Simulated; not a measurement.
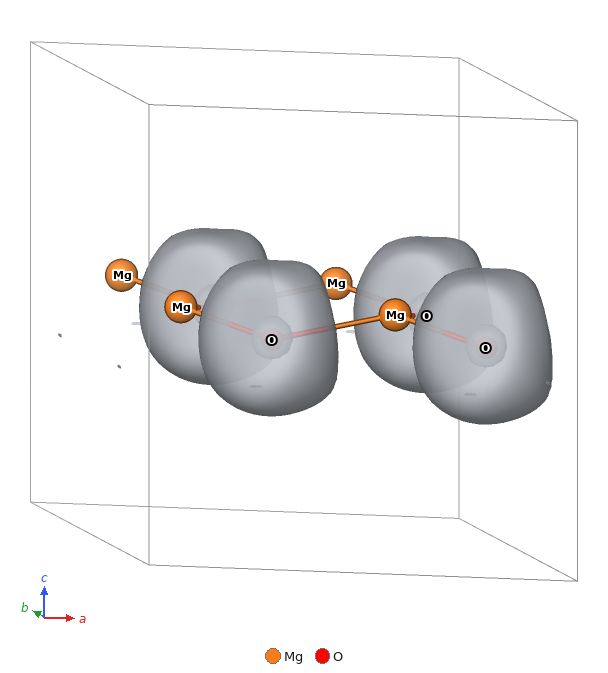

MgO (slab). Isosurface of the ELF at 0.6 (grey), seen slightly off an axis. Only the valence region is drawn (cores and ρ < 0.01 e/Å³ removed). Sticks mark near contacts.

A point of a scan over the structure, not its minimum; not relaxed (largest force 1.2 eV/Å).

These are results of DFT PBE, scalar-relativistic, plane waves, PAW, not measurements.

Core electrons are frozen (PAW), and the valence fields are smoothed inside the atomic spheres.

> Identify the bonds, lone pairs and shells in this picture.

The ELF exceeds this value in one region wrapped around O (its valence shell), counted in one cell of 2 atoms. Counts are for one cell; the picture repeats the cell along the surface.

Values along the shortest contacts:
Mg–O (1.86 Å): the ELF peaks at about 0.85 in the valence shell of O, 0.7 Å from its nucleus, and is about 0.35 at the midpoint (a largely ionic contact).

The PBE single point behind this (2 atoms in its input) needed 2.8 s of wall time on 4 threads of Arm Neoverse N1, with a peak memory of 0.47 GiB. The host was shared with other jobs. The program was a development build.
